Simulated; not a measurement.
# Bands of blue phosphorene 5 layers along high-symmetry lines

Blue phosphorene 5 layers; a = 3.248 Å in the plane. The bands below were calculated with the PBE functional (a plane-wave cutoff of 420 eV and 18 × 18 × 1 k-points). Zero is the top of the valence band.

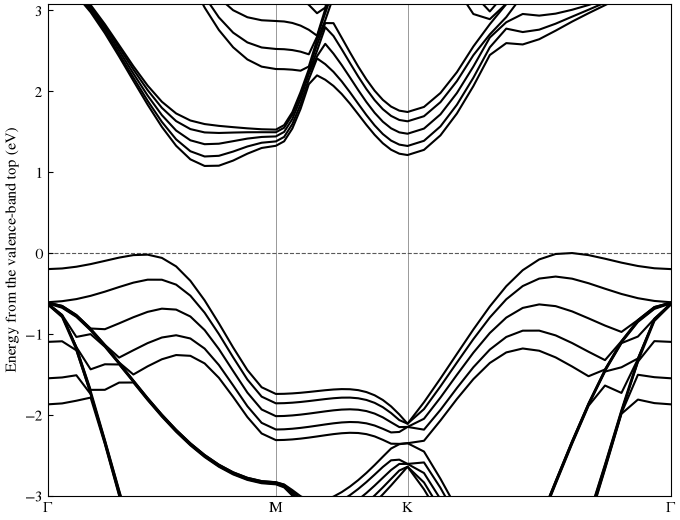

## Read from the plot

1. Where on the path does the valence band peak?
2. Where does the lowest empty state lie?
3. Is the gap on this path direct, and how large is it?

## Answers

1. Between Γ and K (about 37 % of the way from Γ).
2. Between M and Γ (about 31 % of the way from M).
3. Indirect, 1.08 eV; the smallest vertical gap is 1.49 eV.

PBE as a rule gives too small a gap, so the measured one is probably larger.

The run (SCF, bands and DOS, PBE-D3(BJ), P, 10 atoms, k-mesh 18×18×1, cutoff 420 eV) took 42 s on 2 threads of Arm Neoverse V2, shared host.
